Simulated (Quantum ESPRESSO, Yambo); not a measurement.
# A GW chain in Yambo: BiSCl (2H monolayer (Janus)), part 3 of 3

Aim: the G0W0 gap of BiSCl (2H monolayer (Janus)) on PBE with spin-orbit coupling, step by step.

Quantum ESPRESSO 7.5 and Yambo 5.3.0; PBE and many-body steps on it, plane waves. Known limits of the many-body steps: not at the basis limit.

So far. Step 3 (Bands along the symmetry lines): The gap is 1.749 eV, −0.008 eV from the run before at this level. Step 4 (Empty states on the mesh, 9×9×1 mesh, 166 bands): On this mesh the gap is 1.757 eV.

**6. Screening and self-energy, 9×9×1 mesh, 166 bands, screening to 74.8 eV**

Now the one-shot GW correction: screening in the RPA, then the self-energy of the levels asked for.

This step: G0W0 on PBE with spin-orbit coupling, plane waves, norm-conserving pseudopotentials.

Input file gw3.in:

```
HF_and_locXC
gw0
dyson
ppa
em1d
rim_cut
rim_w
RandQpts= 3000000
RandGvec= 100 RL
CUTGeo= "slab z"
RandGvecW= 9 RL
EXXRLvcs= 76 Ry
VXCRLvcs= 304 Ry
Chimod= "HARTREE"
% BndsRnXp
 1 | 166 |
%
NGsBlkXp= 5.5 Ry
% LongDrXp
 1 | 1 | 0 |
%
% GbndRnge
 1 | 166 |
%
DysSolver= "n"
ExtendOut
PPAPntXp= 27.21138 eV
% QPkrange
 6 | 6 | 33 | 40 |
 1 | 1 | 33 | 40 |
%
```

Run with:

```
$ OMP_NUM_THREADS=1 mpirun -n 4 yambo -F gw3.in -J gw3 -C gw3 > gw3.log
```

What it wrote:

```text
 Yambo, version 5.3.0

 [02] CORE Variables Setup
 =========================

  [... cell, symmetries and grids as in the set-up ...]

  [02.05] Energies & Occupations
  ==============================

  [X] === General ===
  [X] Electronic Temperature                        :  0.000000  0.000000 [eV K]
  [X] Bosonic    Temperature                        :  0.000000  0.000000 [eV K]
  [X] Finite Temperature mode                       : no
  [X] El. density                                   :  0.17974E+24 [cm-3]
  [X] Fermi Level                                   : -1.765335 [eV]

  [X] === Gaps and Widths ===
  [X] Conduction Band Min                           :  1.757064 [eV]
  [X] Valence Band Max                              :  0.000000 [eV]
  [X] Filled Bands                                  :   36
  [X] Empty Bands                                   :   37  166
  [X] Direct Gap                                    :  2.032193 [eV]
  [X] Direct Gap localized at k                     :   6
  [X] Indirect Gap                                  :  1.757064 [eV]
  [X] Indirect Gap between kpts                     :   6   1
  [X] Last valence band width                       :  0.528333 [eV]
  [X] 1st conduction band width                     :  0.511525 [eV]

 [03] Transferred momenta grid and indexing
 ==========================================

 IBZ Q-points                                      :  12
 BZ  Q-points                                      :   81

 K/Q-points units:
 rlu = crystal or reduced units; cc = cartesian coordinates; iku = interal k-units

 Q [ 1]         [rlu]:  0.000000  0.000000  0.000000
 Q [ 2]         [rlu]:  0.22543E-17  0.11111       0.0000
 Q [ 3]         [rlu]:  0.45087E-17  0.22222       0.0000
 Q [ 4]         [rlu]:  0.67630E-17  0.33333       0.0000
 Q [ 5]         [rlu]:  0.90174E-17  0.44444       0.0000
 Q [ 6]         [rlu]:  0.111111  0.111111  0.000000
 Q [ 7]         [rlu]:  0.111111  0.222222  0.000000
 Q [ 8]         [rlu]:  0.111111  0.333333  0.000000
 Q [ 9]         [rlu]:  0.111111  0.444444  0.000000
 Q [10]         [rlu]:  0.222222  0.222222  0.000000
 Q [11]         [rlu]:  0.222222  0.333333  0.000000
 Q [12]         [rlu]:  0.333333  0.333333  0.000000

 [04] Coloumb potential Random Integration (RIM)
 ===============================================

 Performing RIM of v_slab

  [04.01] RIM initialization
  ==========================

  * Diagonal components only detected *

  8 x (sBL volume)        :  0.018126 [a.u.]
  sBZ random points       :  3000000
  Points outside the sBZ  :  24001124
  RL volume               :  0.183526 [a.u.]
  Integrated volume       :  0.183517 [a.u.]

  [04.02] RIM integrals
  =====================

  Gamma point sphere radius             :  0.025509 [a.u.]
  Points outside the sphere             :  2398760
  [Int_sBZ(q=0) 1/q^2]*(Vol_sBZ)^(-1/3) =:  7.100075
                                 should be <:  7.795600

  Summary of Coulomb integrals for non-metallic bands |Q|[au] RIM/Bare

  Q [1] 0.100000E-4 0.910780 * Q [2] 0.108642 0.848024
  Q [6] 0.188173 0.962431 * Q [3] 0.217283 0.980131
  Q [7] 0.287438 1.000141 * Q [4] 0.325925 1.004063
  Q [10] 0.376345 1.006018 * Q [8] 0.391713 1.006183
  Q [5] 0.434566 1.006178 * Q [11] 0.473557 1.005830
  Q [9] 0.497858 1.005521 * Q [12] 0.564518 1.004657
  Non-periodic chartesian directions : none
  Optical renormalization            :  28.34589 [au]
  Polarizability dimension           : length

 [05] Coloumb potential CutOffslab
 =================================

 Cut directionsZ
 Slab Cutoff:Z
 Symmetry test passed : yes

 [06] Dipoles
 ============

  [06.01] Setup: observables and procedures
  =========================================

  [WARNING] [x,Vnl] slows the Dipoles computation. To neglect it rename the ns.kb_pp file

 [07] Dynamic Dielectric Matrix (PPA)
 ====================================

 [WR./gw3//ndb.pp]---------------------------------------------------------------
  Brillouin Zone Q/K grids (IBZ/BZ)                :   12   81   12   81
  RL vectors                                       :  17855 [WF]
  Coulomb cutoff potential                         : slab z
  Electronic Temperature                           :  0.000000 [K]
  Bosonic    Temperature                           :  0.000000 [K]
  PPA    diel. fun.  energies                      : Perdew, Burke & Ernzerhof(X)+Perdew, Burke & Ernzerhof(C)
  wavefunctions                                    : Perdew, Burke & Ernzerhof(X)+Perdew, Burke & Ernzerhof(C)
  Global Gauge                                     : length
  X matrix size                                    :   329
  X band range                                     :    1  166
  X e/h energy range                               : -1.000000 -1.000000 [eV]
  X Time ordering                                  : R
  X Hxc Kernel                                     : HARTREE
  X Drude frequency                                :  0.000000  0.000000
  X poles                                          :  100.0000 [o/o]
  RL vectors in the sum                            :  17855
  [r,Vnl] included                                 : yes
  Field direction                                  :  0.707107E-5  0.707107E-5   0.00000
  BZ energy Double Grid                            : no
  BZ energy DbGd points                            : 0
  BZ Q point size factor                           : -1.000000
  X Optical Averaged directions                    : none

 [08] Local Exchange-Correlation + Non-Local Fock
 ================================================

 [VXC] Plane waves :  121123
 [EXS] Plane waves :  15169

 QP @ state[ 1 ] K range:  1  1
 QP @ state[ 1 ] b range:   33   40
 QP @ state[ 2 ] K range:   6   6
 QP @ state[ 2 ] b range:   33   40

 [xc] Functional : Perdew, Burke & Ernzerhof(X)+Perdew, Burke & Ernzerhof(C)
 [xc] LIBXC used to calculate xc functional
  PP Number of Atomic Species                      :  3
  NLCC RL compoments                               :  121123
  PP Number of Atomic Species                      :  3
  NLCC RL compoments                               :  121123

 [xc] E_xc :  -22.11367 [Ha]
      E_xc :  -44.22734 [Ry]

  Local XC kind (lXC) : Perdew, Burke & Ernzerhof(X)+Perdew, Burke & Ernzerhof(C)
  Non-Local XC kind (nlXC) : Hartree-Fock

  Corrections @ K [1] :  [eV]
 <33|nlXC|33> = -16.17203 -0.46622E-17 <33|lXC|33> = -13.45456  0.76983E-17
 <34|nlXC|34> = -16.17203 -0.69962E-17 <34|lXC|34> = -13.45456  0.81132E-17
 <35|nlXC|35> = -14.98014 -0.12062E-17 <35|lXC|35> = -12.58206 -0.18882E-15
 <36|nlXC|36> = -14.98014  0.41955E-17 <36|lXC|36> = -12.58206  0.000000
 <37|nlXC|37> = -9.750187  0.64336E-18 <37|lXC|37> = -12.67578 -0.18882E-15
 <38|nlXC|38> = -9.750187  0.69868E-18 <38|lXC|38> = -12.67578 -0.14161E-15
 <39|nlXC|39> = -7.526651 -0.77242E-18 <39|lXC|39> = -11.44375  0.47204E-16
 <40|nlXC|40> = -7.526651 -0.45755E-18 <40|lXC|40> = -11.44374 -0.94408E-16

  Corrections @ K [6] :  [eV]
 <33|nlXC|33> = -17.34996  0.93184E-17 <33|lXC|33> = -13.83902  0.000000
 <34|nlXC|34> = -16.92127 -0.85231E-17 <34|lXC|34> = -13.60360  0.37763E-15
 <35|nlXC|35> = -16.11104 -0.81040E-17 <35|lXC|35> = -13.67451 -0.94408E-16
 <36|nlXC|36> = -15.97476 -0.98824E-18 <36|lXC|36> = -13.65398  0.47204E-16
 <37|nlXC|37> = -9.419383  0.15655E-17 <37|lXC|37> = -12.55825 -0.70806E-16
 <38|nlXC|38> = -9.729114 -0.67074E-18 <38|lXC|38> = -12.94671 -0.94408E-16
 <39|nlXC|39> = -7.810912 -0.52869E-18 <39|lXC|39> = -11.67226  0.000000
 <40|nlXC|40> = -7.383172 -0.12828E-17 <40|lXC|40> = -11.40069 -0.47204E-16

 [09] Dyson equation: Newton solver
 ==================================

  [09.01] RIM-W interpolation
  ===========================

  [WARNING] RIM-W works only for 2D semiconductors with slab cutoff
  Found compatible q grid: 2D
  q_min[ 1 ]:  0.11111      0.22022E-11   0.0000     [rlu]
   0.111111  0.055556  0.000000 [iku]
  q_min[ 2 ]:  0.22543E-17  0.11111       0.0000     [rlu]
   0.22543E-17  0.11111       0.0000     [iku]
  G-vectors :   9
  G-vectors loaded:   59
  Number of interpolated frequencies:  2

  Evaluating coefficients q = 0
  Evaluating coefficients q = 0

  [09.02] RIM-W integrals
  =======================

  8 x (sBL volume)        :  0.018126 [a.u.]
  sBZ random points       :  3000000
  Points outside the sBZ  :  24001124
  RL volume               :  0.183526 [a.u.]
  Integrated volume       :  0.183517 [a.u.]

  [09.03] RIM integrals
  =====================

  Comparison between head Wc = W - v averages: < Wc > [au] RIM-W/RIM

   < -Wc [Q = 1] > 0.180622E-1 0.191094E-4 * < -Wc [Q = 2] > 0.004735 0.004656
   < -Wc [Q = 3] > 0.001158 0.001147 * < -Wc [Q = 4] > 0.442743E-3 0.439558E-3
   < -Wc [Q = 5] > 0.211508E-3 0.210453E-3 * < -Wc [Q = 6] > 0.001593 0.001577
   < -Wc [Q = 7] > 0.603604E-3 0.599096E-3 * < -Wc [Q = 8] > 0.278531E-3 0.277127E-3
   < -Wc [Q = 9] > 0.147022E-3 0.146481E-3 * < -Wc [Q = 10] > 0.309756E-3 0.308248E-3
   < -Wc [Q = 11] > 0.169695E-3 0.169140E-3 * < -Wc [Q = 12] > 0.104666E-3 0.104413E-3

  Comparison between head Wc = W - v averages: < Wc > [au] RIM-W/RIM

   < -Wc [G = 1,G`=0] > 0.180622E-1 0.191094E-4 * < -Wc [G = 2,G`=0] >-0.751356E-3  0.00000
   < -Wc [G = 3,G`=0] >-0.751345E-3  0.00000 * < -Wc [G = 4,G`=0] >-0.123004E-4  0.00000
   < -Wc [G = 5,G`=0] >-0.123016E-4  0.00000 * < -Wc [G = 6,G`=0] > 0.687930E-4  0.00000
   < -Wc [G = 7,G`=0] > 0.687961E-4  0.00000 * < -Wc [G = 8,G`=0] >-0.579690E-5  0.00000
   < -Wc [G = 9,G`=0] >-0.579715E-5  0.00000

 [10] G0W0 (W PPA)
 =================

 [  GW  ] Bands range     :    1  166
 [GW/PPA] G damping       :  0.100000 [eV]

 QP @ state[ 1 ] K range:  1  1
 QP @ state[ 1 ] b range:   33   40
 QP @ state[ 2 ] K range:   6   6
 QP @ state[ 2 ] b range:   33   40

  Sc/G bands                                       :    1  166
  Sc/G damping                                     :  0.100000 ev
  Sc bands terminator                              : no
  Sx RL components                                 :  15169

  QP @ state[ 1 ] K range                          :  1  1
  QP @ state[ 1 ] b range                          :   33   40
  QP @ state[ 2 ] K range                          :   6   6
  QP @ state[ 2 ] b range                          :   33   40
  GF energies kind                                 : Perdew, Burke & Ernzerhof(X)+Perdew, Burke & Ernzerhof(C)
  GF WF`s kind                                     : Perdew, Burke & Ernzerhof(X)+Perdew, Burke & Ernzerhof(C)
  Xs energies kind                                 : Perdew, Burke & Ernzerhof(X)+Perdew, Burke & Ernzerhof(C)
  Xs WF`s kind                                     : Perdew, Burke & Ernzerhof(X)+Perdew, Burke & Ernzerhof(C)

 [14] Game Over & Game summary
```

This step gave:

```yaml
g0w0_gap_on_the_points_computed: 3.092 eV
starting_gap_on_the_mesh: 1.757 eV
k_of_the_valence_top: 0.1111, 0.1111, 0
k_of_the_conduction_bottom: 0, 0, 0
least_direct_g0w0_gap_on_the_computed_points: 3.383 eV
z_at_the_valence_top: 0.7593
z_at_the_conduction_bottom: 0.7890
```

The gap on the mesh goes from 1.76 eV to 3.09 eV, a correction of +1.33 eV.

Limits: finite bands, cutoff and mesh. v1 is the top filled band, c1 the lowest empty one. Levels before and after the correction, in eV, zero at the valence-band top of each column:

|  | conduction bottom | valence top |
| --- | --- | --- |
| Kohn-Sham | 1.76 | 0.00 |
| G0W0 | 3.09 | 0.00 |

|  | level | energy (eV) |
| --- | --- | --- |
| Kohn-Sham | Γ v3 | -0.504 |
| Kohn-Sham | Γ v2-v1 | -0.434 |
| Kohn-Sham | Γ c1-c2 | 1.757 |
| Kohn-Sham | Γ c3 | 3.559 |
| Kohn-Sham | (0.111 0.111 0) v3 | -0.766 |
| Kohn-Sham | (0.111 0.111 0) v2 | -0.034 |
| Kohn-Sham | (0.111 0.111 0) v1 | 0.000 |
| Kohn-Sham | (0.111 0.111 0) c1 | 2.032 |
| Kohn-Sham | (0.111 0.111 0) c2 | 2.262 |
| Kohn-Sham | (0.111 0.111 0) c3 | 3.568 |
| G0W0 | Γ v3 | -0.554 |
| G0W0 | Γ v2-v1 | -0.504 |
| G0W0 | Γ c1-c2 | 3.092 |
| G0W0 | Γ c3 | 4.891 |
| G0W0 | (0.111 0.111 0) v3 | -0.925 |
| G0W0 | (0.111 0.111 0) v2 | -0.047 |
| G0W0 | (0.111 0.111 0) v1 | 0.000 |
| G0W0 | (0.111 0.111 0) c1 | 3.383 |
| G0W0 | (0.111 0.111 0) c2 | 3.647 |
| G0W0 | (0.111 0.111 0) c3 | 4.888 |

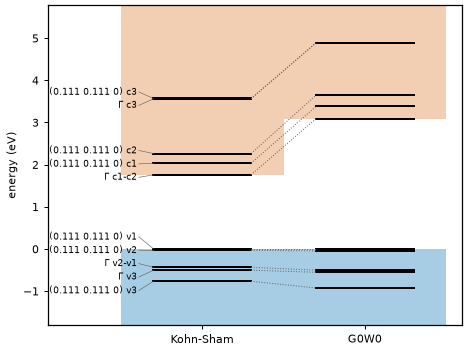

Levels before and after the correction. Shaded: valence and conduction bands.

**7. Where the time went**

Times are wall times on the hardware named with each run, good to a factor of about two.

| step | time | memory (GiB) |
| --- | --- | --- |
| ground state | 89 s | 1.5 |
| bands along the symmetry lines | 66 s | 1 |
| empty states on the mesh | 3.7 min | 2.1 |

**8. Summary of results**

```json
{
  "PBE gap": "1.75 eV, indirect",
  "G0W0 gap on the mesh": "3.09 eV",
  "GW settings": "9×9×1 mesh, 166 bands, screening to 74.8 eV, Godby-Needs plasmon pole",
  "known limits": "not at the basis limit"
}
```

In words: G0W0 moves the gap on the mesh from 1.76 eV to 3.09 eV (+1.33 eV), with Z of 0.76 and 0.79 at the edges. Only 2 of the mesh's irreducible points were corrected, so a valley elsewhere could overtake. The dearest step here is «screening and self-energy». Bands and cutoff are finite, so the gap is not at the basis limit. The miss can reach some tenths of an eV and take either sign; the mesh is an error of its own. In the G0W0 run levels were corrected at 2 k points alone, so a gap called «on the mesh» is the least over those, and an edge elsewhere would be missed.

[Paths, hosts, dates, memory and timing lines, banners, echoed tables and standing remarks are left out of the program output.]

[Logs are printed without paths, hosts, clocks, repeated set-up lines and the standing remarks that a program may print on its own settings, such as how far it seeks lower states.]

[Runs of the session that timed out or met a known fault of the program may be left out.]

[Hosts, paths, dates, database ids (printed as entryN), source tags and the programs' standing remarks are cut or masked in the printed files.]
